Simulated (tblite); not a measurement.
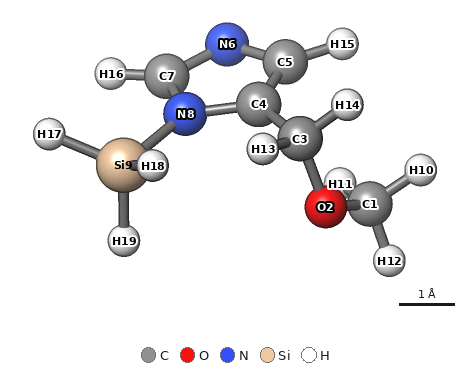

**Figure 1.** The starting structure (ball-and-stick view, seen at a tilt; atoms are numbered from 1 in the order of the input). Bond lengths as drawn: C–C 1.37 to 1.49 Å, C–H 1.10 to 1.13 Å, C–N 1.33 to 1.36 Å, C–O 1.38 to 1.40 Å, H–Si 1.48 Å and N–Si 1.80 Å.

Geometry relaxation of C5H10N2OSi (part 1 of 2)

System: C5H10N2OSi, SMILES COCc1cncn1[SiH3].
Method: GFN2-xTB geometry optimisation, gas phase (tblite 0.8.0).

It belongs to a series of runs on one base structure; here: constitutional isomer.

**Input file**
```
{"job": {"kind": "relax", "xc": "GFN2-xTB", "basis": "xTB"}, "charge": 0, "multiplicity": 1}
C     -2.402600    -0.325100     0.635000
O     -1.489700    -1.279100     0.232900
C     -0.718600    -0.880900    -0.865300
C      0.009400     0.374100    -0.527200
C     -0.431700     1.662400    -0.674800
N      0.573800     2.443400    -0.226700
C      1.591900     1.652200     0.196700
N      1.255500     0.373300     0.026900
Si     2.287200    -1.040300     0.443600
H     -3.150600    -0.087200    -0.182900
H     -1.905300     0.597700     0.982600
H     -2.991600    -0.752700     1.484300
H      0.012800    -1.697800    -1.042100
H     -1.388200    -0.747000    -1.737500
H     -1.397500     2.010900    -1.093600
H      2.544100     1.982600     0.637500
H      3.720000    -0.698600     0.355200
H      1.945200    -2.147500    -0.473400
H      1.926000    -1.431500     1.821400
```

The first line tells a small driver script what to run in tblite; the rest is the geometry in Å.

Run on 1 CPU thread, shared host.

Command:
```bash
OMP_NUM_THREADS=1 python <driver script> task.json out
```

**Log**
```
step      E/eV     max force
  0    -747.13754    2.893
  1    -747.38411    1.061
  2    -747.46427    0.894
  3    -747.52785    0.396
  4    -747.54303    0.296
  5    -747.55624    0.287
  6    -747.56947    0.310
  7    -747.58269    0.246
  8    -747.59098    0.205
  9    -747.59661    0.147
 10    -747.60083    0.164
 11    -747.60489    0.140
 12    -747.60876    0.167
 13    -747.61253    0.157
 14    -747.61660    0.158
 15    -747.62130    0.155
 16    -747.62637    0.143
 17    -747.63075    0.143
 18    -747.63348    0.099
 19    -747.63516    0.121
 20    -747.63675    0.113
 21    -747.63857    0.106
 22    -747.64052    0.103
 23    -747.64228    0.088
 24    -747.64374    0.089
 25    -747.64500    0.085
 26    -747.64613    0.071
 27    -747.64703    0.068
 28    -747.64771    0.062
 29    -747.64836    0.064
 30    -747.64912    0.070
 31    -747.65002    0.076
 32    -747.65100    0.080
 33    -747.65203    0.071
 34    -747.65319    0.077
 35    -747.65462    0.097
 36    -747.65645    0.114
 37    -747.65856    0.116
 38    -747.66057    0.122
 39    -747.66221    0.105
 40    -747.66340    0.094
 41    -747.66422    0.069
 42    -747.66494    0.063
 43    -747.66580    0.074
 44    -747.66691    0.092
 45    -747.66827    0.103
 46    -747.66988    0.126
 47    -747.67180    0.133
 48    -747.67418    0.120
 49    -747.67695    0.148
 50    -747.67982    0.145
 51    -747.68253    0.109
 52    -747.68488    0.108
 53    -747.68678    0.106
 54    -747.68807    0.120
 55    -747.68806    0.115
 56    -747.68952    0.058
 57    -747.69004    0.049
 58    -747.69104    0.056
 59    -747.69154    0.064
 60    -747.69235    0.070
 61    -747.69320    0.075
 62    -747.69438    0.077
 63    -747.69539    0.085
 64    -747.69630    0.079
 65    -747.69714    0.087
 66    -747.69824    0.106
 67    -747.69970    0.108
 68    -747.70130    0.099
 69    -747.70268    0.082
 70    -747.70387    0.077
 71    -747.70519    0.081
 72    -747.70702    0.130
 73    -747.70934    0.173
 74    -747.71218    0.175
 75    -747.71525    0.120
 76    -747.71858    0.104
 77    -747.71997    0.079
 78    -747.72098    0.059
 79    -747.72150    0.070
 80    -747.72206    0.071
 81    -747.72273    0.072
 82    -747.72341    0.057
 83    -747.72400    0.060
 84    -747.72446    0.046
 85    -747.72487    0.053
 86    -747.72540    0.058
 87    -747.72628    0.088
 88    -747.72777    0.117
 89    -747.72993    0.101
 90    -747.73233    0.114
 91    -747.73458    0.102
 92    -747.73639    0.117
 93    -747.73869    0.126
 94    -747.74084    0.092
 95    -747.74344    0.112
 96    -747.74471    0.138
 97    -747.74716    0.127
 98    -747.75258    0.149
 99    -747.75504    0.105
100    -747.75592    0.131
101    -747.75729    0.088
102    -747.75822    0.073
103    -747.75982    0.076
104    -747.76267    0.135
105    -747.76481    0.145
106    -747.76766    0.111
107    -747.76998    0.084
108    -747.77181    0.086
109    -747.77322    0.081
110    -747.77492    0.091
111    -747.77671    0.126
112    -747.77842    0.123
113    -747.77999    0.110
114    -747.78186    0.134
115    -747.78412    0.159
116    -747.78678    0.162
117    -747.78922    0.125
118    -747.79115    0.119
119    -747.79244    0.079
120    -747.79347    0.076
121    -747.79450    0.073
122    -747.79553    0.077
123    -747.79668    0.108
124    -747.79789    0.124
125    -747.79899    0.094
126    -747.79982    0.057
127    -747.80040    0.051
128    -747.80086    0.043
129    -747.80123    0.048
130    -747.80148    0.036
131    -747.80164    0.021
132    -747.80175    0.018
133    -747.80182    0.018
134    -747.80188    0.020
135    -747.80195    0.019
136    -747.80203    0.021
137    -747.80211    0.017
138    -747.80217    0.016
139    -747.80220    0.013
140    -747.80223    0.012
141    -747.80226    0.012
142    -747.80230    0.017
143    -747.80234    0.018
144    -747.80239    0.015
145    -747.80242    0.012
146    -747.80245    0.013
147    -747.80248    0.013
148    -747.80252    0.017
149    -747.80257    0.017
150    -747.80263    0.020
151    -747.80271    0.023
152    -747.80278    0.018
153    -747.80285    0.013
154    -747.80289    0.013
155    -747.80293    0.011
156    -747.80295    0.010
157    -747.80297    0.009
```

**Trajectory as extended XYZ (Å, eV, eV/Å), 12 of the 158 frames kept, from step=0 to step=157**
```
19
Properties=species:S:1:pos:R:3:forces:R:3 step=0 energy=-747.13754
C    -2.4026   -0.3251    0.6350   -1.5690   0.3210   0.4690
O    -1.4897   -1.2791    0.2329   -0.0380  -0.9900   0.4240
C    -0.7186   -0.8809   -0.8653    0.4450  -0.1590  -0.1670
C     0.0094    0.3741   -0.5272   -0.7440  -0.8660  -1.0030
C    -0.4317    1.6624   -0.6748    0.5550  -0.4220   0.0300
N     0.5738    2.4434   -0.2267    1.9750   0.7500   0.9660
C     1.5919    1.6522    0.1967   -1.7410   2.2340  -0.5920
N     1.2555    0.3733    0.0269    0.8060  -1.6200   0.0710
Si    2.2872   -1.0403    0.4436   -0.3710  -0.0130   0.1720
H    -3.1506   -0.0872   -0.1829    0.7160  -0.0460   0.5800
H    -1.9053    0.5977    0.9826   -0.3170  -0.1700  -0.1440
H    -2.9916   -0.7527    1.4843    0.5320   0.2140  -0.5790
H     0.0128   -1.6978   -1.0421   -0.6700   0.3350  -0.0950
H    -1.3882   -0.7470   -1.7375    0.3040   0.0790   0.0420
H    -1.3975    2.0109   -1.0936    1.2210  -0.1280   0.5040
H     2.5441    1.9826    0.6375   -0.9780  -0.1350  -0.4750
H     3.7200   -0.6986    0.3552   -0.3990   0.1560  -0.0800
H     1.9452   -2.1475   -0.4734    0.2200   0.3000   0.1130
H     1.9260   -1.4315    1.8214    0.0540   0.1630  -0.2370
19
Properties=species:S:1:pos:R:3:forces:R:3 step=14 energy=-747.61660
C    -2.4545   -0.3523    0.6639   -0.1380   0.0150   0.0760
O    -1.5021   -1.3019    0.2583   -0.0270  -0.0040   0.0310
C    -0.7468   -0.8949   -0.8684   -0.0240  -0.0010  -0.0590
C     0.0494    0.3373   -0.5949   -0.0440  -0.0720   0.0300
C    -0.3300    1.6476   -0.6854    0.0100  -0.0620  -0.1140
N     0.6513    2.4574   -0.2038    0.0520  -0.0270  -0.0010
C     1.5932    1.6550    0.1817    0.0350   0.0070   0.0500
N     1.3024    0.3358   -0.0156    0.0000  -0.0410  -0.0240
Si    2.2775   -1.0421    0.4763   -0.0450   0.0370   0.0010
H    -3.1562   -0.1144   -0.1495    0.1200   0.0080   0.0390
H    -1.9772    0.5717    1.0154   -0.0860  -0.0370  -0.0600
H    -3.0104   -0.8010    1.4838    0.0140  -0.0510   0.0440
H    -0.1216   -1.7615   -1.0996    0.0300   0.1460  -0.0330
H    -1.4206   -0.7087   -1.7207   -0.0070   0.0530   0.0330
H    -1.2336    2.0605   -1.0830   -0.0660   0.0280  -0.0520
H     2.5112    1.9831    0.6224    0.0840  -0.0490   0.0050
H     3.6523   -0.5592    0.3473   -0.0320  -0.0090   0.0630
H     2.0138   -2.1161   -0.4840    0.0710   0.0480   0.0850
H     1.8922   -1.3870    1.8483    0.0520   0.0100  -0.1150
19
Properties=species:S:1:pos:R:3:forces:R:3 step=29 energy=-747.64836
C    -2.4942   -0.4021    0.6991   -0.0130  -0.0220   0.0130
O    -1.4983   -1.2999    0.2747    0.0080  -0.0250  -0.0420
C    -0.7958   -0.8532   -0.8720    0.0410   0.0130  -0.0240
C     0.0352    0.3540   -0.5996   -0.0060   0.0010   0.0010
C    -0.2849    1.6745   -0.7419    0.0120   0.0030  -0.0090
N     0.7263    2.4564   -0.2702    0.0260   0.0100  -0.0100
C     1.6297    1.6282    0.1492    0.0060   0.0140   0.0010
N     1.2872    0.3166   -0.0174   -0.0200   0.0120   0.0070
Si    2.2853   -1.0329    0.4998   -0.0360   0.0250  -0.0030
H    -3.1952   -0.1807   -0.1158    0.0200   0.0130   0.0120
H    -2.0616    0.5371    1.0625   -0.0280   0.0040  -0.0210
H    -3.0305   -0.8928    1.5077    0.0190  -0.0240   0.0380
H    -0.1734   -1.6970   -1.1782   -0.0090  -0.0090   0.0170
H    -1.5095   -0.6217   -1.6794    0.0240   0.0100   0.0360
H    -1.1669    2.1161   -1.1630    0.0010  -0.0210   0.0030
H     2.5610    1.9176    0.5919    0.0170   0.0110  -0.0210
H     3.6382   -0.4874    0.4490    0.0440   0.0160   0.0140
H     2.1372   -2.1199   -0.4602   -0.0470  -0.0090  -0.0310
H     1.9003   -1.4036    1.8564   -0.0570  -0.0220   0.0180
19
Properties=species:S:1:pos:R:3:forces:R:3 step=43 energy=-747.66580
C    -2.5053   -0.4870    0.7419    0.0600  -0.0370  -0.0230
O    -1.4759   -1.3208    0.2661    0.0560  -0.0200   0.0290
C    -0.7962   -0.8023   -0.8633   -0.0190   0.0090   0.0200
C     0.0421    0.3949   -0.5733    0.0180   0.0330   0.0020
C    -0.2317    1.7139   -0.7931    0.0060   0.0210  -0.0340
N     0.8121    2.4871   -0.3808   -0.0330   0.0140   0.0090
C     1.6897    1.6548    0.0831   -0.0200   0.0100   0.0080
N     1.2952    0.3495    0.0034    0.0380   0.0140  -0.0040
Si    2.2303   -1.0318    0.5432    0.0330  -0.0440  -0.0010
H    -3.2543   -0.3073   -0.0383   -0.0050   0.0260  -0.0210
H    -2.1142    0.4758    1.0884   -0.0170   0.0100   0.0030
H    -2.9724   -1.0155    1.5707    0.0380   0.0080   0.0110
H    -0.1800   -1.6272   -1.2296   -0.0090  -0.0070   0.0150
H    -1.5223   -0.5238   -1.6406   -0.0510  -0.0250  -0.0280
H    -1.1031    2.1508   -1.2384   -0.0160   0.0340   0.0070
H     2.6391    1.9430    0.4883   -0.0140  -0.0350   0.0040
H     3.5944   -0.5042    0.6132   -0.0550  -0.0330   0.0190
H     2.1061   -2.0577   -0.4892    0.0240  -0.0090   0.0030
H     1.7363   -1.4831    1.8408   -0.0340   0.0330  -0.0180
19
Properties=species:S:1:pos:R:3:forces:R:3 step=57 energy=-747.69004
C    -2.4368   -0.5952    0.8151    0.0110  -0.0020   0.0010
O    -1.3309   -1.3011    0.3098    0.0160  -0.0120  -0.0110
C    -0.7896   -0.7352   -0.8699   -0.0070   0.0110  -0.0180
C     0.0488    0.4726   -0.6238    0.0050  -0.0290  -0.0330
C    -0.1736    1.7954   -0.8764   -0.0150  -0.0080   0.0050
N     0.9029    2.5328   -0.4813   -0.0070   0.0140  -0.0010
C     1.7470    1.6755    0.0008    0.0090   0.0200   0.0110
N     1.3013    0.3891   -0.0507   -0.0140   0.0020   0.0050
Si    2.0950   -1.0459    0.5743   -0.0340   0.0220  -0.0050
H    -3.2319   -0.5285    0.0607    0.0080   0.0080   0.0320
H    -2.1675    0.4196    1.1316    0.0240  -0.0250  -0.0090
H    -2.7973   -1.1644    1.6701    0.0100   0.0330   0.0120
H    -0.1793   -1.5296   -1.3108   -0.0260   0.0120  -0.0150
H    -1.5995   -0.4758   -1.5661    0.0010   0.0140  -0.0220
H    -1.0279    2.2686   -1.3194   -0.0040  -0.0220  -0.0030
H     2.7081    1.9273    0.3999    0.0180   0.0050   0.0180
H     3.4430   -0.5941    0.9052    0.0140   0.0380   0.0060
H     2.1256   -2.0119   -0.5220    0.0080  -0.0390   0.0190
H     1.3530   -1.4899    1.7456   -0.0170  -0.0450   0.0100
19
Properties=species:S:1:pos:R:3:forces:R:3 step=71 energy=-747.70519
C    -2.3320   -0.6141    0.8526   -0.0180  -0.0190   0.0170
O    -1.2701   -1.3162    0.2573   -0.0070  -0.0540  -0.0200
C    -0.8002   -0.7123   -0.9332   -0.0040   0.0180   0.0060
C     0.0446    0.4846   -0.6744    0.0260  -0.0060  -0.0350
C    -0.1706    1.8084   -0.9184    0.0040   0.0220  -0.0220
N     0.9010    2.5378   -0.4968    0.0170   0.0170   0.0050
C     1.7327    1.6747   -0.0036   -0.0120  -0.0020   0.0170
N     1.2816    0.3879   -0.0747    0.0010  -0.0160   0.0390
Si    2.0101   -1.0605    0.6051    0.0320   0.0440   0.0390
H    -3.1998   -0.5743    0.1839   -0.0200  -0.0090  -0.0440
H    -2.0544    0.4123    1.1156    0.0680  -0.0070   0.0310
H    -2.5990   -1.1693    1.7483    0.0050   0.0220   0.0660
H    -0.2141   -1.4855   -1.4398   -0.0410   0.0000  -0.0080
H    -1.6475   -0.4181   -1.5659   -0.0170  -0.0310  -0.0700
H    -1.0154    2.2837   -1.3746   -0.0240   0.0120  -0.0190
H     2.6831    1.9329    0.4187    0.0000  -0.0610   0.0100
H     3.3056   -0.5506    1.0570   -0.0190  -0.0540   0.0030
H     2.1607   -2.0573   -0.4569   -0.0120   0.0790  -0.0120
H     1.1738   -1.5548    1.6924    0.0220   0.0450  -0.0020
```

Timing: the GFN2-xTB geometry optimisation behind this (19 atoms in its input) took 2 s of wall time on one thread of Arm Neoverse N1, with a peak memory of 0.18 GiB. The machine was shared with other jobs, which can slow a run.
